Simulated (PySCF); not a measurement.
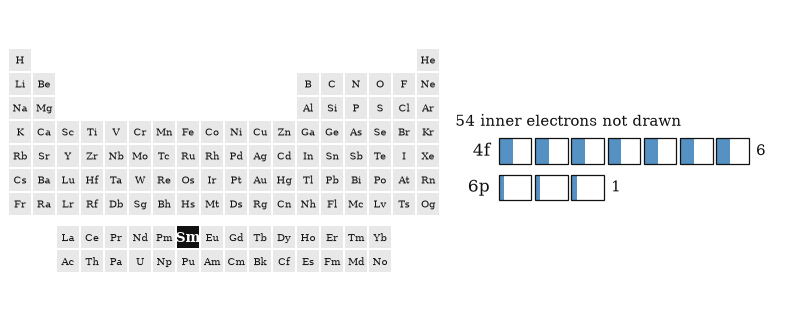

Fig. 1: Left, the place of samarium in the periodic table; right, the outer shells of the nominal configuration: a box for each of the 2l + 1 orbitals, shaded by the share of the shell that is filled, with the electron count at the right.

Run report: Sm⁺, atomic calculation

Sm⁺, configuration 1s2 2s2 2p6 3s2 3p6 3d10 4s2 4p6 4d10 4f6 5s2 5p6 6p1, multiplicity 8. Computed at this level: unrestricted revPBE, cc-pVDZ-X2C, spin-free X2C-1e, Gaussian nucleus (PySCF).

Input:
```python
from pyscf import gto, scf, dft, mp, cc
import basis_set_exchange as bse
mol = gto.M(atom="Sm 0 0 0", charge=1, spin=7, symmetry="D2h",
            basis=gto.basis.parse(bse.get_basis("cc-pVDZ-X2C", elements=["Sm"], fmt="nwchem")),
            nucmod="G")
mf = dft.UKS(mol, xc="PBE_R,PBE").sfx2c1e()
mf.irrep_nelec = {'Ag': (9, 9), 'B1g': (2, 2), 'B2g': (2, 2), 'B3g': (2, 2), 'Au': (1, 0), 'B1u': (6, 4), 'B2u': (6, 4), 'B3u': (6, 4)}
mf.kernel()
```

The script is an equivalent of what the driver set up; the driver started from orbitals of its own, so the log can be shorter than this script's would be, and it computed the properties (radii, ⟨L²⟩, response) afterwards. It held the occupations shell by shell, which the script's counts by irreducible representation don't always enforce.

Output (extracts):
```
damping factor = 0
level_shift factor = 0
DIIS = <class 'pyscf.scf.diis.CDIIS'>
diis_start_cycle = 1
diis_space = 10
diis_damp = 0
SCF conv_tol = 1e-09
SCF conv_tol_grad = None
number electrons alpha = 34  beta = 27
XC functionals = PBE_R,PBE
    Y. Zhang and W. Yang.,  Phys. Rev. Lett. 80, 890 (1998)
    J. P. Perdew, K. Burke, and M. Ernzerhof.,  Phys. Rev. Lett. 77, 3865 (1996)
    J. P. Perdew, K. Burke, and M. Ernzerhof.,  Phys. Rev. Lett. 78, 1396 (1997)
cycle= 1 E= -10426.3354904461  delta_E= -0.0133  |g|= 0.256  |ddm|= 0.982
cycle= 2 E= -10426.3161257757  delta_E= 0.0194  |g|= 0.419  |ddm|= 0.592
cycle= 3 E= -10426.3457520913  delta_E= -0.0296  |g|= 0.0105  |ddm|= 0.282
cycle= 4 E= -10426.345774558  delta_E= -2.25e-05  |g|= 0.000562  |ddm|= 0.033
cycle= 5 E= -10426.34569396  delta_E= 8.06e-05  |g|= 0.013  |ddm|= 0.0633
cycle= 6 E= -10426.3457745013  delta_E= -8.05e-05  |g|= 0.00059  |ddm|= 0.0605
cycle= 7 E= -10426.3457746677  delta_E= -1.66e-07  |g|= 1.58e-05  |ddm|= 0.00303
cycle= 8 E= -10426.3457746672  delta_E= 4.87e-10  |g|= 3.41e-05  |ddm|= 0.000153
cycle= 9 E= -10426.3457746677  delta_E= -5.28e-10  |g|= 3.32e-06  |ddm|= 0.00015
converged SCF energy = -10426.3457746677  <S^2> = 15.753756  2S+1 = 8.0009388
```

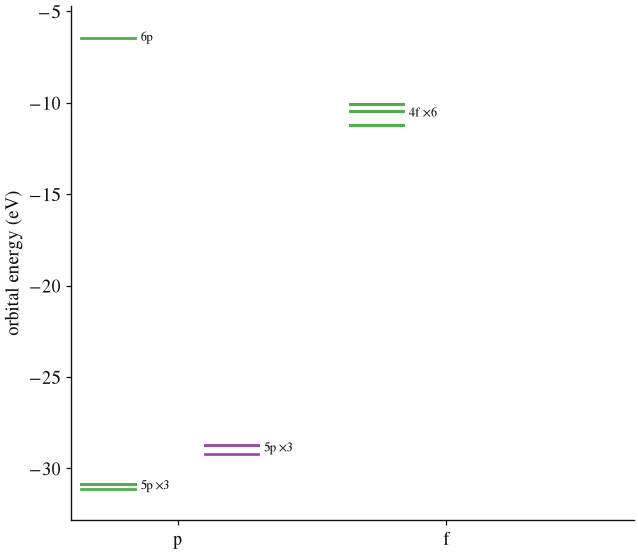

Fig. 2: Orbital energies of the mean field, from the top down to −31.1 eV, by angular momentum, α spin at the left of each column and β at the right; ×n counts the orbitals under one label. Empty levels that the record names by l alone aren't drawn. The highest filled orbital is 6p α at −6.43 eV, the lowest empty one f α at −10.5 eV.

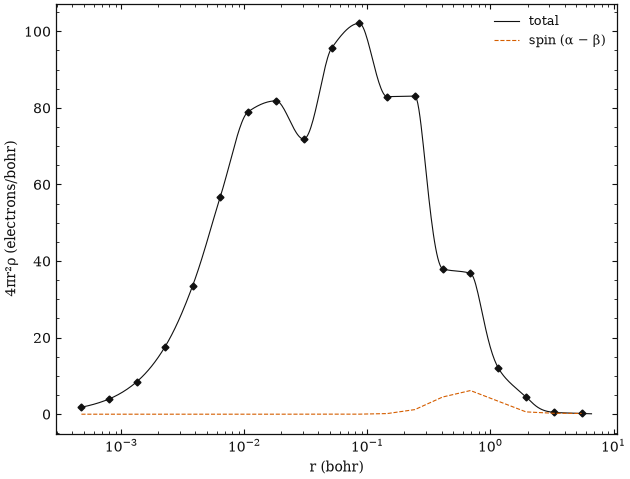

Fig. 3: Spherically averaged radial density 4πr²ρ of the mean field and its spin part; markers are the stored points, which are sparse, and the line is a monotone interpolation between them. The largest stored value is 102 electrons/bohr at r = 0.086 bohr. Root-mean-square radii of the shells: 4p 0.654, 4d 0.724, 4f 1.14, 5s 1.50, 5p 1.77, 6p 5.16 bohr.

Results in brief:

| quantity | value |
| --- | --- |
| outcome | converged |
| total energy | −10426.3458 hartree |
| ⟨S²⟩ | 15.754 |
| ⟨L²⟩ | 14.02 |
| SCF iterations | 9 |
| hardware | 1 CPU thread, shared host |
| CPU time | 7.3 s (integrals apart) |

Remarks:

The driver held the occupations shell by shell, and empty f, s and d levels lie below the filled 6p. The script shown fixes the counts by irreducible representation only, so by itself it can fall to another configuration. Radii and densities are those of the two-component orbitals, without the picture-change correction, so the innermost s shells come out slightly too small (about 1 % for 1s near Z = 40, more for heavier atoms). This is not the ground configuration of the species. ⟨L²⟩ departs from that of the intended term, so the determinant mixes terms.
